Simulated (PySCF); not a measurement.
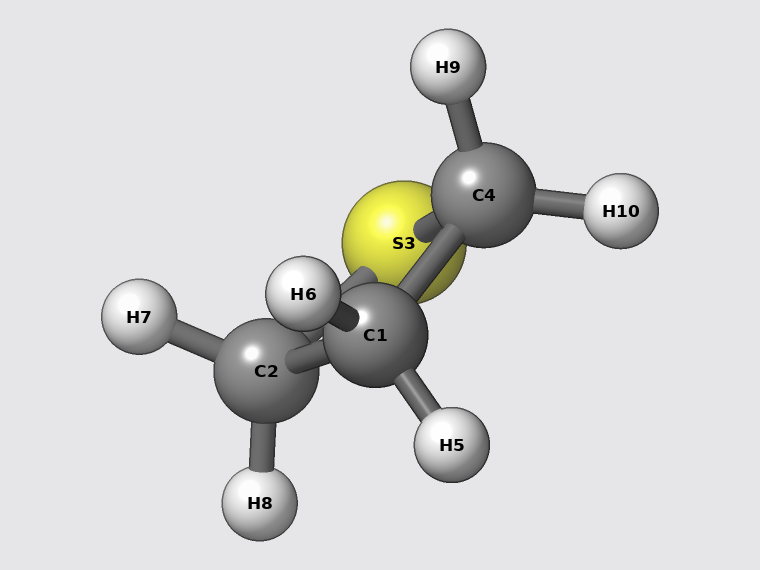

Computed geometry: GFN2-xTB optimisation. No frequency run is at hand to confirm it as a minimum. Electric field gradients from the ground-state density, B3LYP/pcJ-1 (PySCF 2.14.0), non-relativistic apart from any core potentials.

Give the largest field-gradient component, the quadrupole coupling constant and the asymmetry for 33S at S3 (Q = −67.81 mb), 2H at H5 (Q = 2.86 mb), 2H at H6 (Q = 2.86 mb), 2H at H7 (Q = 2.86 mb), 2H at H8 (Q = 2.86 mb).

```csv
atom,V_zz (a.u.),e²qQ/h (MHz),η
S3,−3.163,50.4,0.56
H5,0.297,0.199,0.01
H6,0.297,0.199,0.01
H7,0.298,0.200,0.01
H8,0.300,0.202,0.02
```

Cost: the B3LYP/pcJ-1 indirect spin-spin coupling run behind this (10 atoms in its input) took 10 s (wall time) on one thread (processor not recorded).
